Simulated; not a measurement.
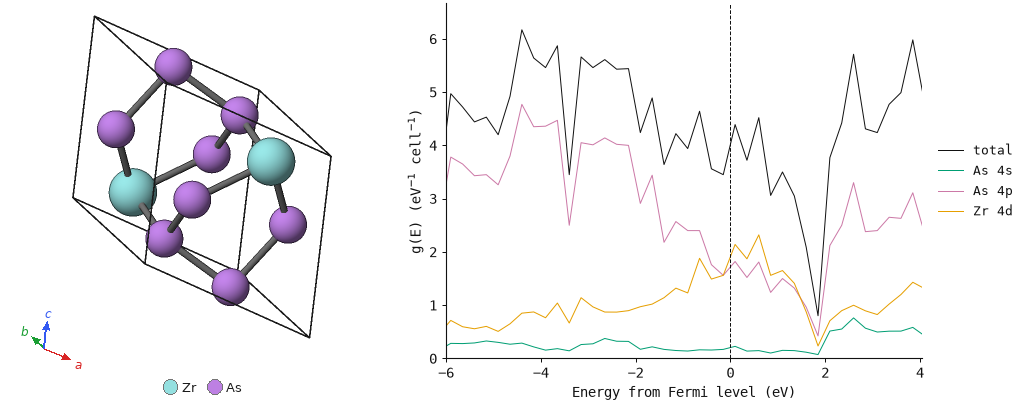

Density of states of ZrAs4, space group P-1, 10 atoms in the cell, a structure borrowed from another compound, beside the structure. Method: DFT with r2SCAN, PAW plane waves, no spin polarisation, 4×4×3 k mesh, 500 eV cutoff. Energies are counted from the Fermi level. The partial curves are projected on Löwdin-orthogonalised atomic shells.

It is a metal. The density of states at the Fermi level is about 3.9 per eV and cell (mean within 0.25 eV), or 0.39 per atom. By projected weight, the states within 0.3 eV of the Fermi level are Zr 4d (50 %) and As 4p (45 %).

The structure was built from a prototype or by substitution, so it need not be a known phase. The atoms aren't at rest in this cell (largest force 3.3 eV/Å), so the relaxed material can differ. The cell is at 47 GPa in this functional.

Cost: the run behind this (10 atoms in its input) took 5.3 min of wall time on one thread (processor not recorded). The program was a development build.
